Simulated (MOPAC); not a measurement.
# GaICl2 (SMILES [Cl][Ga]([Cl])[I]) at PM6-DH2

What is the electrostatic solvation energy at fixed shape (COSMO, chloroform) of GaICl2 at PM6-DH2? Input form: an ASE script.

The results are computed with MOPAC 23.2.5.

2 further runs of the same task are left out: 2 set aside as unsound or not needed.

### Step 1. The system as given

The species is GaICl2 (4 atoms), meant as a singlet with charge 0. As SMILES, `[Cl][Ga]([Cl])[I]`. The coordinates come from a PBE0-D4/def2-TZVP relaxation.

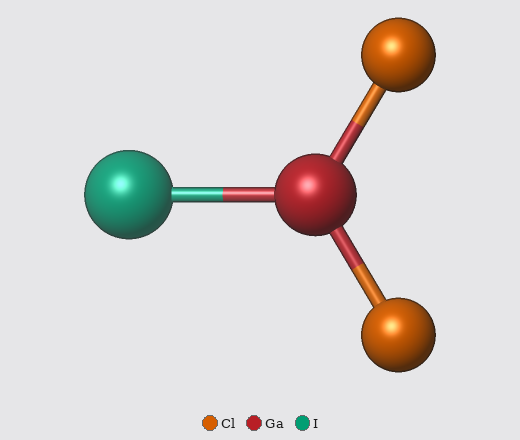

Viewed from a chosen angle; chlorine orange, gallium red, iodine teal.

### Step 2. A single-point energy at PM6-DH2

Input file mol.xyz:

```xyz
4

Cl     1.465100     0.324600     1.551500
Ga     0.045900    -0.065400     0.026000
Cl    -0.333200    -2.085900    -0.490900
I     -1.122400     1.766200    -1.106900
```

Input file mopac_ase.py:

```python
from ase.calculators.mopac import MOPAC
from ase.io import read

mol = read("mol.xyz")
calc = MOPAC(label="job", method="PM6-DH2", task="1SCF GRADIENTS AUX(PRECISION=9) THREADS=1")
mol.calc = calc
energy = mol.get_potential_energy()
print(f"heat of formation: {energy:.6f} eV")
print("dipole (e A):", mol.get_dipole_moment().round(4))
homo, lumo = calc.get_homo_lumo_levels()
print(f"HOMO {homo:.3f} eV, LUMO {lumo:.3f} eV, gap {lumo - homo:.3f} eV")
print("heat of formation (kcal/mol): %.4f" % (calc.get_final_heat_of_formation() / 0.0433641153))
```

Started as:

```bash
$ export ASE_MOPAC_COMMAND="mopac PREFIX.mop > /dev/null 2>&1"
$ python mopac_ase.py
```

What it wrote:

```text
heat of formation: -3.291419 eV
dipole (e A): [-0.1176  0.1843 -0.1141]
HOMO -10.760 eV, LUMO -2.460 eV, gap 8.300 eV
heat of formation (kcal/mol): -75.9019
```

The calculator wrote job.mop:

```
PM6-DH2 1SCF GRADIENTS AUX(PRECISION=9) THREADS=1 DISP RELSCF=0.0001 
Title: ASE calculation

 Cl 1.4651 1 0.3246 1 1.5515 1
 Ga 0.0459 1 -0.0654 1 0.026 1
 Cl -0.3332 1 -2.0859 1 -0.4909 1
 I  -1.1224 1 1.7662 1 -1.1069 1
```

Run time: 0.97 s. Hardware: 1 thread of Arm Neoverse N1, shared host.

### Step 3. Energy and forces at PM6-DH2 (COSMO chloroform)

Input file run.py:

```python
from ase.calculators.mopac import MOPAC
from ase import Atoms

atoms = Atoms(
    ['Cl', 'Ga', 'Cl', 'I'],
    positions=[
        [1.465100, 0.324600, 1.551500],
        [0.045900, -0.065400, 0.026000],
        [-0.333200, -2.085900, -0.490900],
        [-1.122400, 1.766200, -1.106900],
    ],
)
calc = MOPAC(label="job", method="PM6-DH2", task="1SCF GRADIENTS EPS=4.71 BONDS RELSCF=0.01 DISP AUX(PRECISION=9) THREADS=1")
atoms.calc = calc
epot = atoms.get_potential_energy()
print(f"heat of formation: {epot:.6f} eV")
print("forces (eV/A):")
for sym, f in zip(atoms.get_chemical_symbols(), atoms.get_forces()):
    print(f"{sym:2s} {f[0]:10.5f} {f[1]:10.5f} {f[2]:10.5f}")
homo, lumo = calc.get_homo_lumo_levels()
print(f"HOMO {homo:.3f} eV, LUMO {lumo:.3f} eV, gap {lumo - homo:.3f} eV")
```

Started as:

```bash
$ export ASE_MOPAC_COMMAND="mopac PREFIX.mop > /dev/null 2>&1"
$ python run.py
```

What it wrote:

```text
heat of formation: -3.397003 eV
forces (eV/A):
Cl    0.00424   -0.11503   -0.00176
Ga   -0.12675    0.20370   -0.12587
Cl    0.07933   -0.01027    0.08246
I     0.04317   -0.07841    0.04517
HOMO -10.768 eV, LUMO -2.363 eV, gap 8.405 eV
```

The calculator wrote job.mop:

```
PM6-DH2 1SCF GRADIENTS EPS=4.71 BONDS RELSCF=0.01 DISP AUX(PRECISION=9) THREADS=1 RELSCF=0.0001 
Title: ASE calculation

 Cl 1.4651 1 0.3246 1 1.5515 1
 Ga 0.0459 1 -0.0654 1 0.026 1
 Cl -0.3332 1 -2.0859 1 -0.4909 1
 I  -1.1224 1 1.7662 1 -1.1069 1
```

Run time: 0.28 s. Hardware: 1 thread of Arm Neoverse N1, shared host.

### Step 4. What came out

Level: PM6-DH2.

| quantity | value |
| --- | --- |
| gas phase: total energy | -30.16520 Eh |
| gas phase: dipole moment | 1.18 D |
| gas phase: HOMO energy | -10.76 eV |
| gas phase: LUMO energy | -2.46 eV |
| gas phase: HOMO–LUMO gap | 8.30 eV |
| gas phase: dispersion energy | -4.39 kJ/mol |
| gas phase: heat of formation | -75.9 kcal/mol |
| gas phase: largest force on an atom | 0.209 eV/Å |
| COSMO, chloroform: total energy | -30.16908 Eh |
| COSMO, chloroform: dipole moment | 1.46 D |
| COSMO, chloroform: HOMO energy | -10.77 eV |
| COSMO, chloroform: LUMO energy | -2.36 eV |
| COSMO, chloroform: HOMO–LUMO gap | 8.41 eV |
| COSMO, chloroform: dispersion energy | -4.39 kJ/mol |
| COSMO, chloroform: heat of formation | -78.3 kcal/mol |
| COSMO, chloroform: largest force on an atom | 0.271 eV/Å |
| energy change from gas to solvent at fixed shape | -0.106 eV |

The solvent model (COSMO, chloroform) lowers the energy by 0.11 eV (−10.2 kJ/mol) at the same shape. It holds the electrostatic part alone, without cavity or dispersion terms. The largest force (COSMO, chloroform) is 0.27 eV/Å: the shape isn't a stationary point for this species at this level.
